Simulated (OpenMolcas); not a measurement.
**C$_{4}$N$_{4}$Ni (charge −2): single-point calculation (part 2 of 3)**

C$_{4}$N$_{4}$Ni, charge −2, multiplicity 3; CASPT2/ANO-RCC-VDZP, DKH2 (OpenMolcas 26.06). The geometry comes from this level: GFN2-xTB.

Geometry of the input (Å):
```
Ni -0.1715  0.0076  -0.1225
C  -0.0729  -0.0627  1.7525
N  -0.1103  -0.1089  2.9101
C  1.6325  0.0126  -0.6499
N  2.7149  0.0161  -1.0648
C  -0.7468  1.7914  -0.4758
N  -1.2225  2.8093  -0.7754
C  -0.7698  -1.7388  -0.5989
N  -1.2536  -2.7266  -0.9752
```

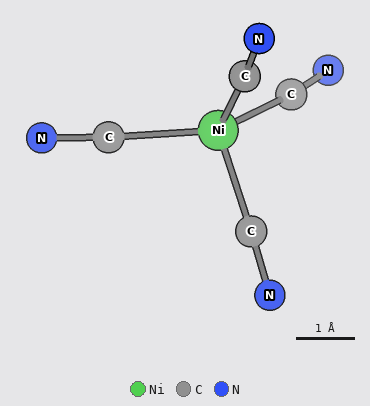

Figure 1. The input geometry (ball-and-stick view, seen at a tilt). Sticks mark near contacts.

### The program's output, continued
```
          iter iter root      energy       change     param      element    value   shift minimum  type update hh:mm:ss
 Nr of preliminary CI iterations:   1
      Total energies have been shifted. Add                -1000.00 au
        1   1   11    1  -888.64779048    0.00E+00  -1.49E-02   17 146 1  6.84E-02*  0.25   0.00    SX    NO    0:00:01
        2   1   10    1  -888.64977149   -1.98E-03* -9.09E-03   16 139 1  9.98E-03*  0.24   0.00    SX    NO    0:00:00
        3   1   10    1  -888.64991748   -1.46E-04* -6.34E-03   38 120 1 -7.78E-03*  0.26   0.00    SX    NO    0:00:00
        4   1   10    1  -888.64993521   -1.77E-05*  8.29E-03   17 138 1 -8.38E-03*  0.25   0.00    SX    NO    0:00:00
        5   1   10    1  -888.64992150    1.37E-05* -5.92E-03   17 138 1  9.38E-03*  0.26   0.48    SX   YES    0:00:00
        6   1   10    1  -888.65001253   -9.10E-05*  1.93E-03   17 138 1 -4.18E-03*  0.25   0.70    QN   YES    0:00:00
        7   1    8    1  -888.65003561   -2.31E-05* -5.85E-04   28  44 1  3.24E-04*  0.25   1.03    QN   YES    0:00:00
        8   1    7    1  -888.65003655   -9.34E-07* -7.01E-04   28  44 1  1.92E-04*  0.25   1.53    QN   YES    0:00:00
        9   1    6    1  -888.65003709   -5.42E-07* -8.02E-05   34  48 1  6.46E-05   0.25   1.06    QN   YES    0:00:00
       10   1    6    1  -888.65003712   -2.78E-08* -1.20E-04   34  48 1  4.37E-05   0.25   2.50    LS   YES    0:00:00
       11   1    6    1  -888.65003713   -1.40E-08* -8.18E-05   16 140 1 -3.70E-05   0.25   0.88    QN   YES    0:00:00
       12   1    5    1  -888.65003714   -7.14E-09   1.10E-04   27  49 1  1.27E-05   0.25   1.28    QN   YES    0:00:00
      Convergence after 12 iterations
       13   1    5    1  -888.65003714   -1.50E-09   1.10E-04   16 140 1  5.23E-06   0.25   1.28    QN   YES    0:00:00

      ************************************************************************************************************************
                                                      Wave function printout:
                       occupation of active orbitals, and spin coupling of open shells (u,d: Spin up or down)
      ************************************************************************************************************************

      Note: transformation to natural orbitals
      has been made, which may change the order of the CSFs.

      printout of CI-coefficients larger than  0.05 for root  1
      energy=   -1888.650037
      conf/sym  11111     Coeff  Weight
             1  222uu   0.99919 0.99839

      Natural orbitals and occupation numbers for root  1
      sym 1:   1.998387   1.998387   2.000000   1.001613   1.001613

      ************************************************************************************************************************
      *                                                    Final results                                                     *
      ************************************************************************************************************************

++    Final optimization conditions:
      ------------------------------

      Average CI energy                           -1888.65003714
      RASSCF energy for state  1                  -1888.65003714
      Super-CI energy                                -0.00000000
      RASSCF energy change                           -0.00000000
      Max change in MO coefficients               1.187E-04
      Max non-diagonal density matrix element     1.100E-04
      Maximum BLB matrix element                  5.225E-06
      (orbital pair  16, 140 in symmetry   1)
      Norm of electronic gradient            2.164E-05
--

      Final state energy(ies):
      ------------------------

::    RASSCF root number  1 Total energy:  -1888.65003714

++    Molecular orbitals:
      -------------------

      Pseudonatural active orbitals and approximate occupation numbers

      MOLECULAR ORBITALS FOR SYMMETRY SPECIES 1: a

      INDEX  ENERGY  OCCUPATION COEFFICIENTS ...
          1 -308.4405    2.0000
                 1 NI1    1s     ( 1.0000)
          2  -38.3084    2.0000
                 2 NI1    2s     ( 1.0000)
          3  -32.7724    2.0000
                 6 NI1    2px    (-0.5784)  14 NI1    2pz    ( 0.8152)
          4  -32.7693    2.0000
                10 NI1    2py    ( 0.9991)
          5  -32.7684    2.0000
                 6 NI1    2px    ( 0.8157)  14 NI1    2pz    ( 0.5776)
          6  -15.2697    2.0000
               105 N7     1s     ( 1.0003)
          7  -15.2695    2.0000
               133 N9     1s     ( 1.0003)
          8  -15.2493    2.0000
                77 N5     1s     ( 1.0003)
          9  -15.2493    2.0000
                49 N3     1s     ( 1.0003)
         10  -10.9420    2.0000
                91 C6     1s     ( 1.0002)
         11  -10.9417    2.0000
               119 C8     1s     ( 1.0002)
         12  -10.9220    2.0000
                63 C4     1s     (-1.0002)
         13  -10.9219    2.0000
                35 C2     1s     ( 1.0002)
         14   -4.6997    2.0000
                 3 NI1    3s     (-0.9962)
         15   -3.0058    2.0000
                 7 NI1    3px    ( 0.5766)  15 NI1    3pz    (-0.8141)
         16   -3.0033    2.0000
                11 NI1    3py    (-0.9973)
         17   -3.0024    2.0000
                 7 NI1    3px    ( 0.8149)  15 NI1    3pz    ( 0.5764)
         18   -0.9045    2.0000
                92 C6     2s     ( 0.3218)  96 C6     2py    ( 0.1370) 106 N7     2s     ( 0.4447) 110 N7     2py    (-0.1245)
               120 C8     2s     ( 0.2663) 124 C8     2py    (-0.1098) 134 N9     2s     ( 0.3712) 138 N9     2py    ( 0.1011)

         19   -0.9040    2.0000
                92 C6     2s     (-0.2780)  96 C6     2py    (-0.1189) 106 N7     2s     (-0.3654) 110 N7     2py    ( 0.1017)
               120 C8     2s     ( 0.3317) 124 C8     2py    (-0.1374) 134 N9     2s     ( 0.4396) 138 N9     2py    ( 0.1190)

         20   -0.8888    2.0000
                36 C2     2s     ( 0.3068)  42 C2     2pz    ( 0.1461)  50 N3     2s     ( 0.4119)  56 N3     2pz    (-0.1312)
                64 C4     2s     ( 0.2983)  66 C4     2px    ( 0.1323)  78 N5     2s     ( 0.4006)  80 N5     2px    (-0.1195)

         21   -0.8879    2.0000
                36 C2     2s     ( 0.2985)  42 C2     2pz    ( 0.1503)  50 N3     2s     ( 0.3980)  56 N3     2pz    (-0.1264)
                64 C4     2s     (-0.3069)  66 C4     2px    (-0.1436)  78 N5     2s     (-0.4094)  80 N5     2px    ( 0.1218)

         22   -0.4069    2.0000
                 3 NI1    3s     (-0.1328)   4 NI1    4s     ( 0.2068)  36 C2     2s     ( 0.2621)  42 C2     2pz    (-0.1735)
                50 N3     2s     (-0.1924)  64 C4     2s     ( 0.2619)  66 C4     2px    (-0.1651)  78 N5     2s     (-0.1921)
                92 C6     2s     ( 0.3105)  96 C6     2py    (-0.1737) 106 N7     2s     (-0.2196) 120 C8     2s     ( 0.3102)
               124 C8     2py    ( 0.1694) 134 N9     2s     (-0.2194)
         23   -0.3454    2.0000
                12 NI1    4py    ( 0.1143)  92 C6     2s     ( 0.4173)  96 C6     2py    (-0.2065) 106 N7     2s     (-0.3592)
               110 N7     2py    (-0.2352) 120 C8     2s     (-0.4144) 124 C8     2py    (-0.2009) 134 N9     2s     ( 0.3562)
               138 N9     2py    (-0.2268)
         24   -0.3294    2.0000
                26 NI1    3d2+   ( 0.1059)  36 C2     2s     ( 0.3116)  42 C2     2pz    (-0.1696)  50 N3     2s     (-0.2552)
                56 N3     2pz    (-0.1795)  64 C4     2s     ( 0.3112)  66 C4     2px    (-0.1574)  78 N5     2s     (-0.2550)
                80 N5     2px    (-0.1660)  92 C6     2s     (-0.2895)  96 C6     2py    ( 0.1267) 106 N7     2s     ( 0.2617)
               110 N7     2py    ( 0.1968) 120 C8     2s     (-0.2937) 124 C8     2py    (-0.1265) 134 N9     2s     ( 0.2651)
               138 N9     2py    (-0.1939)
         25   -0.3240    2.0000
                22 NI1    3d0    (-0.1048)  36 C2     2s     (-0.4196)  42 C2     2pz    ( 0.2252)  50 N3     2s     ( 0.3573)
                56 N3     2pz    ( 0.2712)  64 C4     2s     ( 0.4201)  66 C4     2px    (-0.2185)  78 N5     2s     (-0.3578)
                80 N5     2px    (-0.2591)
         26   -0.2529    2.0000
                 4 NI1    4s     ( 0.2480)  50 N3     2s     ( 0.1999)  56 N3     2pz    ( 0.3072)  78 N5     2s     ( 0.1997)
                80 N5     2px    ( 0.2841)  84 N5     2pz    (-0.1187)  96 C6     2py    (-0.1805) 106 N7     2s     ( 0.2254)
               108 N7     2px    (-0.1771) 110 N7     2py    ( 0.3570) 112 N7     2pz    (-0.1122) 124 C8     2py    ( 0.1746)
               134 N9     2s     ( 0.2250) 136 N9     2px    (-0.1791) 138 N9     2py    (-0.3445) 140 N9     2pz    (-0.1386)

         27   -0.2333    2.0000
                12 NI1    4py    (-0.2064)  92 C6     2s     (-0.1918)  94 C6     2px    (-0.1011)  96 C6     2py    ( 0.2870)
               106 N7     2s     (-0.2043) 108 N7     2px    ( 0.2123) 110 N7     2py    (-0.3838) 112 N7     2pz    ( 0.1357)
               120 C8     2s     ( 0.1913) 122 C8     2px    ( 0.1040) 124 C8     2py    ( 0.2808) 134 N9     2s     ( 0.2055)
               136 N9     2px    (-0.2156) 138 N9     2py    (-0.3720) 140 N9     2pz    (-0.1656)
         28   -0.2196    2.0000
                 8 NI1    4px    ( 0.1344)  26 NI1    3d2+   ( 0.1244)  36 C2     2s     ( 0.1648)  42 C2     2pz    (-0.2509)
                50 N3     2s     ( 0.1731)  56 N3     2pz    ( 0.3900)  64 C4     2s     ( 0.1631)  66 C4     2px    (-0.2230)
                70 C4     2pz    ( 0.1156)  78 N5     2s     ( 0.1714)  80 N5     2px    ( 0.3717)  84 N5     2pz    (-0.1073)
                92 C6     2s     (-0.1716)  96 C6     2py    ( 0.2039) 108 N7     2px    ( 0.1346) 110 N7     2py    (-0.1753)
               120 C8     2s     (-0.1717) 124 C8     2py    (-0.2017) 136 N9     2px    ( 0.1377) 138 N9     2py    ( 0.1671)
               140 N9     2pz    ( 0.1025)
         29   -0.2162    2.0000
                 8 NI1    4px    (-0.1030)  16 NI1    4pz    ( 0.1442)  22 NI1    3d0    ( 0.1124)  36 C2     2s     ( 0.2047)
                42 C2     2pz    (-0.3074)  50 N3     2s     ( 0.1945)  56 N3     2pz    ( 0.4402)  64 C4     2s     (-0.2065)
                66 C4     2px    ( 0.3081)  78 N5     2s     (-0.1958)  80 N5     2px    (-0.3958)  84 N5     2pz    ( 0.2134)

         30   -0.1793    2.0000
                40 C2     2py    (-0.1689)  54 N3     2py    (-0.2155)  68 C4     2py    ( 0.1661)  82 N5     2py    ( 0.2118)
                94 C6     2px    ( 0.1855)  98 C6     2pz    (-0.2572) 108 N7     2px    ( 0.2378) 112 N7     2pz    (-0.3306)
               122 C8     2px    (-0.1779) 126 C8     2pz    ( 0.2614) 136 N9     2px    (-0.2285) 140 N9     2pz    ( 0.3356)

         31   -0.1768    2.0000
                40 C2     2py    ( 0.1727)  54 N3     2py    ( 0.2261)  68 C4     2py    ( 0.1749)  82 N5     2py    ( 0.2290)
                94 C6     2px    ( 0.2273)  96 C6     2py    ( 0.1604)  98 C6     2pz    ( 0.1568) 108 N7     2px    ( 0.2933)
               110 N7     2py    ( 0.1939) 112 N7     2pz    ( 0.2018) 122 C8     2px    (-0.2121) 124 C8     2py    ( 0.1706)
               126 C8     2pz    (-0.1492) 136 N9     2px    (-0.2748) 138 N9     2py    ( 0.2048) 140 N9     2pz    (-0.1939)

         32   -0.1740    2.0000
                94 C6     2px    ( 0.2693)  96 C6     2py    ( 0.1162)  98 C6     2pz    ( 0.2004) 108 N7     2px    ( 0.2984)
               110 N7     2py    ( 0.2536) 112 N7     2pz    ( 0.2276) 122 C8     2px    ( 0.2775) 124 C8     2py    (-0.1373)
               126 C8     2pz    ( 0.1867) 136 N9     2px    ( 0.3087) 138 N9     2py    (-0.2763) 140 N9     2pz    ( 0.2026)

         33   -0.1706    2.0000
                36 C2     2s     (-0.1401)  42 C2     2pz    ( 0.1230)  56 N3     2pz    (-0.1050)  64 C4     2s     ( 0.1404)
                80 N5     2px    ( 0.1230)  94 C6     2px    (-0.1925)  98 C6     2pz    ( 0.2797) 108 N7     2px    (-0.2524)
               112 N7     2pz    ( 0.3694) 122 C8     2px    (-0.1998) 126 C8     2pz    ( 0.2736) 136 N9     2px    (-0.2639)
               140 N9     2pz    ( 0.3600)
         34   -0.1660    2.0000
                38 C2     2px    (-0.3553)  52 N3     2px    (-0.4547)  66 C4     2px    (-0.1616)  70 C4     2pz    (-0.3200)
                80 N5     2px    (-0.1369)  84 N5     2pz    (-0.4339)
         35   -0.1518    2.0000
                40 C2     2py    ( 0.2986)  54 N3     2py    ( 0.4035)  68 C4     2py    ( 0.3072)  82 N5     2py    ( 0.4149)
                92 C6     2s     (-0.1006)  94 C6     2px    (-0.1635)  98 C6     2pz    (-0.1119) 108 N7     2px    (-0.1475)
               110 N7     2py    (-0.1647) 112 N7     2pz    (-0.1046) 120 C8     2s     ( 0.1018) 122 C8     2px    ( 0.1638)
               126 C8     2pz    ( 0.1147) 136 N9     2px    ( 0.1458) 138 N9     2py    (-0.1759)
         36   -0.1512    2.0000
                40 C2     2py    (-0.3199)  54 N3     2py    (-0.4261)  68 C4     2py    ( 0.3122)  82 N5     2py    ( 0.4156)
                98 C6     2pz    ( 0.1402) 108 N7     2px    (-0.1325) 112 N7     2pz    ( 0.1912) 126 C8     2pz    (-0.1430)
               136 N9     2px    ( 0.1345) 140 N9     2pz    (-0.1939)
         37   -0.1473    2.0000
                38 C2     2px    ( 0.3534)  52 N3     2px    ( 0.4619)  70 C4     2pz    (-0.3489)  80 N5     2px    (-0.2033)
                84 N5     2pz    (-0.4186)
         38   -0.3182    1.9984
                18 NI1    3d2-   (-0.8482)  20 NI1    3d1-   (-0.5018)  92 C6     2s     (-0.1503) 120 C8     2s     ( 0.1506)

         39   -0.3572    1.9984
                18 NI1    3d2-   ( 0.5111)  20 NI1    3d1-   (-0.8570)
         40   -0.3544    2.0000
                22 NI1    3d0    (-0.2293)  24 NI1    3d1+   ( 0.9365)  26 NI1    3d2+   ( 0.2601)
         41    0.1155    1.0016
                22 NI1    3d0    ( 0.8066)  24 NI1    3d1+   ( 0.3276)  26 NI1    3d2+   (-0.4685)  36 C2     2s     (-0.2034)
                42 C2     2pz    ( 0.1539)  64 C4     2s     ( 0.2036)  66 C4     2px    (-0.1410)
         42    0.1264    1.0016
                22 NI1    3d0    ( 0.5208)  24 NI1    3d1+   (-0.1006)  26 NI1    3d2+   ( 0.8313)  36 C2     2s     (-0.1478)
                42 C2     2pz    ( 0.1097)  64 C4     2s     (-0.1471)  66 C4     2px    ( 0.1076)  92 C6     2s     ( 0.1753)
                96 C6     2py    (-0.1031) 120 C8     2s     ( 0.1763)
--

      Von Neumann Entropy (Root   1) =  1.00161

      Mulliken population analysis for root number:  1
      -----------------------------------------------

++    Molecular charges:
      ------------------

      Mulliken charges per centre and basis function type
      ---------------------------------------------------

                NI1     C2      N3      C4      N5      C6      N7      C8      N9
      1s       2.0000  2.0007  2.0002  2.0007  2.0002  2.0006  2.0003  2.0006  2.0003
      2s       1.9999  1.4829  1.5439  1.4830  1.5440  1.4925  1.5550  1.4921  1.5547
      2px      2.0000  0.7828  1.1374  0.9916  1.3750  0.8170  1.1773  0.8183  1.1791
      2pz      2.0000  1.0158  1.4068  0.8073  1.1698  0.7926  1.1572  0.8008  1.1674
      2py      2.0000  0.7635  1.1614  0.7631  1.1610  0.9742  1.3431  0.9647  1.3313
      3s       1.9915  0.0341  0.0099  0.0341  0.0098  0.0422  0.0100  0.0420  0.0101
      3px      1.9973 -0.0042  0.0176  0.0821  0.0023  0.0107  0.0152  0.0112  0.0151
      3pz      1.9972  0.0932  0.0008  0.0070  0.0160  0.0018  0.0163  0.0051  0.0158
      3py      1.9970 -0.0079  0.0176 -0.0080  0.0176  0.0716  0.0027  0.0677  0.0033
      4s       0.4343  0.0000  0.0000  0.0000  0.0000  0.0000  0.0000  0.0000  0.0000
      3d2+     1.1394  0.0003  0.0000  0.0171  0.0086  0.0274  0.0144  0.0270  0.0143
      3d1+     1.8837  0.0365  0.0199  0.0278  0.0149  0.0079  0.0041  0.0089  0.0047
      3d0      1.1267  0.0238  0.0112  0.0156  0.0077  0.0114  0.0054  0.0139  0.0068
      3d1-     1.9836  0.0387  0.0197  0.0049  0.0025  0.0256  0.0144  0.0236  0.0131
      3d2-     1.9854  0.0001  0.0001  0.0340  0.0173  0.0238  0.0129  0.0226  0.0123
      4px      0.2583  0.0000  0.0000  0.0000  0.0000  0.0000  0.0000  0.0000  0.0000
      4pz      0.2688  0.0000  0.0000  0.0000  0.0000  0.0000  0.0000  0.0000  0.0000
      4py      0.3453  0.0000  0.0000  0.0000  0.0000  0.0000  0.0000  0.0000  0.0000
      5s       0.0436  0.0000  0.0000  0.0000  0.0000  0.0000  0.0000  0.0000  0.0000
      4d2+     0.0231  0.0000  0.0000  0.0000  0.0000  0.0000  0.0000  0.0000  0.0000
      4d1+     0.0074  0.0000  0.0000  0.0000  0.0000  0.0000  0.0000  0.0000  0.0000
      4d0      0.0222  0.0000  0.0000  0.0000  0.0000  0.0000  0.0000  0.0000  0.0000
      4d1-     0.0067  0.0000  0.0000  0.0000  0.0000  0.0000  0.0000  0.0000  0.0000
      4d2-     0.0077  0.0000  0.0000  0.0000  0.0000  0.0000  0.0000  0.0000  0.0000
      5px      0.0029  0.0000  0.0000  0.0000  0.0000  0.0000  0.0000  0.0000  0.0000
      5pz      0.0029  0.0000  0.0000  0.0000  0.0000  0.0000  0.0000  0.0000  0.0000
      5py      0.0031  0.0000  0.0000  0.0000  0.0000  0.0000  0.0000  0.0000  0.0000
      4f3+     0.0008  0.0000  0.0000  0.0000  0.0000  0.0000  0.0000  0.0000  0.0000
      4f2+     0.0005  0.0000  0.0000  0.0000  0.0000  0.0000  0.0000  0.0000  0.0000
      4f1+     0.0004  0.0000  0.0000  0.0000  0.0000  0.0000  0.0000  0.0000  0.0000
      4f0      0.0009  0.0000  0.0000  0.0000  0.0000  0.0000  0.0000  0.0000  0.0000
      4f1-     0.0005  0.0000  0.0000  0.0000  0.0000  0.0000  0.0000  0.0000  0.0000
      4f2-     0.0002  0.0000  0.0000  0.0000  0.0000  0.0000  0.0000  0.0000  0.0000
      4f3-     0.0006  0.0000  0.0000  0.0000  0.0000  0.0000  0.0000  0.0000  0.0000
      Total   27.5319  6.2603  7.3465  6.2604  7.3466  6.2991  7.3283  6.2986  7.3283
```

The OpenMolcas run behind this (9 atoms in its input) needed 39 s on one thread of Arm Neoverse V2. The command was `pymolcas step9.inp > step9.log`. The host was shared with other jobs, which can slow a run.
